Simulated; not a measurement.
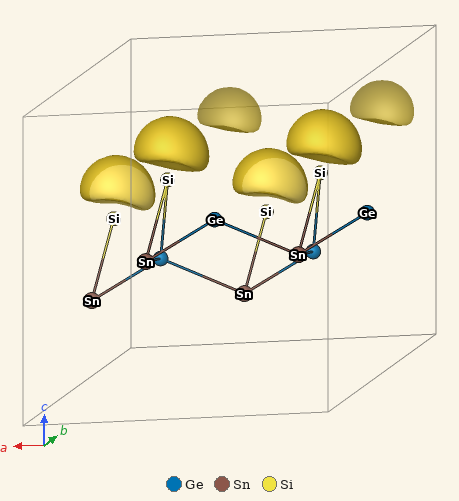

SiSnGe (slab). Isosurface of the ELF at 0.9 (yellow), seen at an oblique angle. Core shells and regions of very low density are left out. Sticks mark near contacts.

A point of a scan over the structure, not its minimum; not relaxed (largest force 1.2 eV/Å); PAW files of the earlier set (soft_1); the program warned that a starting moment wasn't kept; spin-polarised, but the moments vanished.

These are results of DFT PBE+D3(BJ), scalar-relativistic, plane waves, PAW, not measurements.

In a PAW calculation such maps are meaningful between the atoms, not at the nuclei.

Input

```
crystal:
  lattice:
    - [4.3384063333, 0.0, 0.0]
    - [-2.1692031666, 3.7571700966, 0.0]
    - [0.0, 0.0, 16.2770937216]
  atoms:
    - { symbol: Ge, position: [0.3333333333, 0.6666666667, 0.2934856679] }
    - { symbol: Sn, position: [0.6666666667, 0.3333333333, 0.2457441155] }
    - { symbol: Si, position: [0.4444444444, 1.1111111111, 0.4051381473], spin: 2.0 }
basis:
  ecutwfc: 420
kpoints:
  mp_grid: { grid: [6, 6, 1] }
hamiltonian:
  xc: pbe
  pseudopotentials: { kind: paw, paw: { folder: soft_1 } }
  dispersion: d3bj
scf:
  occupations: { method: gaussian, width: 0.05 }
output:
  forces: true
  eigenvalues: true
  populations: true
  write_density: true
  write_potential: true
  elf: true
  volumetric_format: npy
magnetization:
  spin_polarized: true
relax:
  adjacent_minimum: "off"
  f_tol: 0.025
  max_steps: 16
  constraints: [{ sites: [0, 1] }, { sites: [2], fix: xy }]
efield:
  axis: 3
  dipole_correction: true
  ramp_width: 0.04
```

Launched as:

```sh
dft run input.yaml --threads 1 --pin off --max-ram 3072MiB --backend cpu --events-out ev --progress --plain --runs-dir out
```

The fields are those of the run's last geometry, not of the input's.

**What do the ELF domains correspond to?**

The surface consists of one lobe on Si, pointing away from the bonds (lone pairs), counted in one cell of 3 atoms. Counts are for one cell; the picture repeats the cell along the surface.

Values along the shortest contacts:
Si–Ge (2.51 Å): the ELF peaks at about 0.80 in the valence shell of Si, 1.0 Å from its nucleus, and is about 0.75 at the midpoint. Sn–Ge (2.62 Å): the ELF is about 0.50 at the midpoint.

**Does the calculation make it a metal, or give it a gap?**

It is gapless in this calculation (a metal or semimetal).

The PBE+D3(BJ) relaxation behind this (3 atoms in its input) took 3.1 min on one thread of Intel Xeon Platinum 8259CL (Skylake/Cascade Lake), with a peak memory of 0.59 GiB. The host was shared, so the time is rough. The program was a development build.
